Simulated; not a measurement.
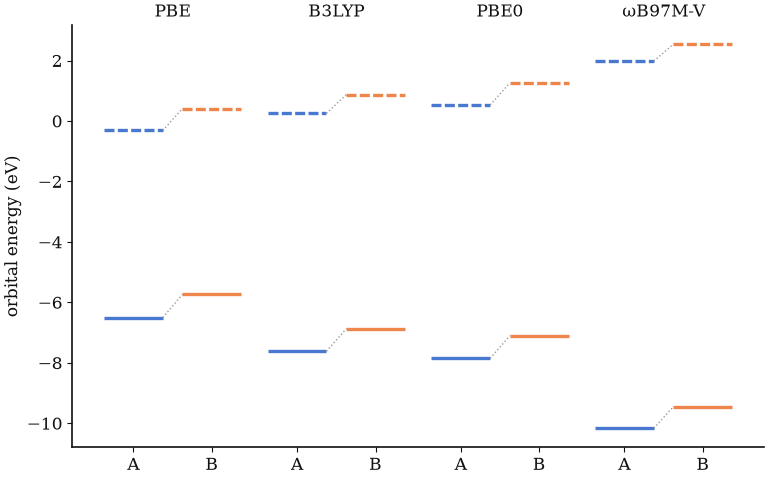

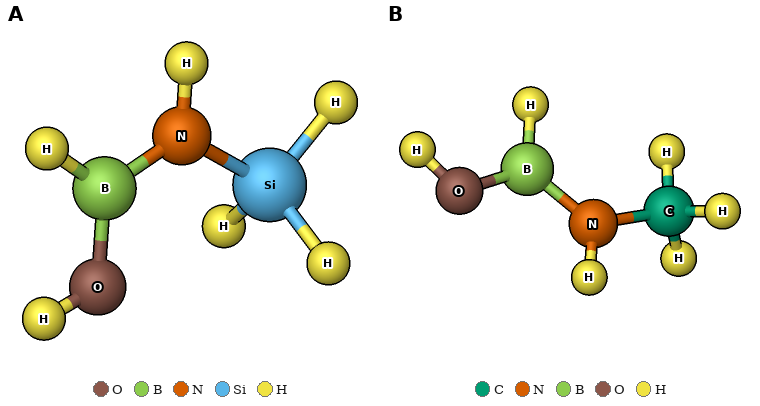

One change: A, BSiNH₆O (SMILES OBN[SiH3]), becomes B, CH₆BNO (SMILES CNBO). SiH₃ on N is replaced by CH₃. HOMO (solid) and LUMO (dashed) computed in def2-TZVPP at PBE0-D4/def2-TZVP geometries, both minima by their frequencies, gas phase. Empty levels above zero depend strongly on the basis.

What does the change do to HOMO and LUMO?

PBE: the HOMO rises by 0.76 eV, the LUMO rises by 0.72 eV, and the separation goes from 6.19 to 6.15 eV. B3LYP: the HOMO rises by 0.74 eV, the LUMO rises by 0.62 eV, and the separation goes from 7.87 to 7.75 eV. PBE0: the HOMO rises by 0.75 eV, the LUMO rises by 0.72 eV, and the separation goes from 8.39 to 8.36 eV. ωB97M-V: the HOMO rises by 0.72 eV, the LUMO rises by 0.56 eV, and the separation goes from 12.15 to 11.99 eV.

Do the functionals agree on the effect?

They agree on the direction for both levels; the HOMO shift lies between 0.72 and 0.76 eV and the LUMO shift between 0.56 and 0.72 eV, while the separations themselves differ by up to 6.0 eV between functionals.

Known limits of this run: one conformer of each flexible molecule.
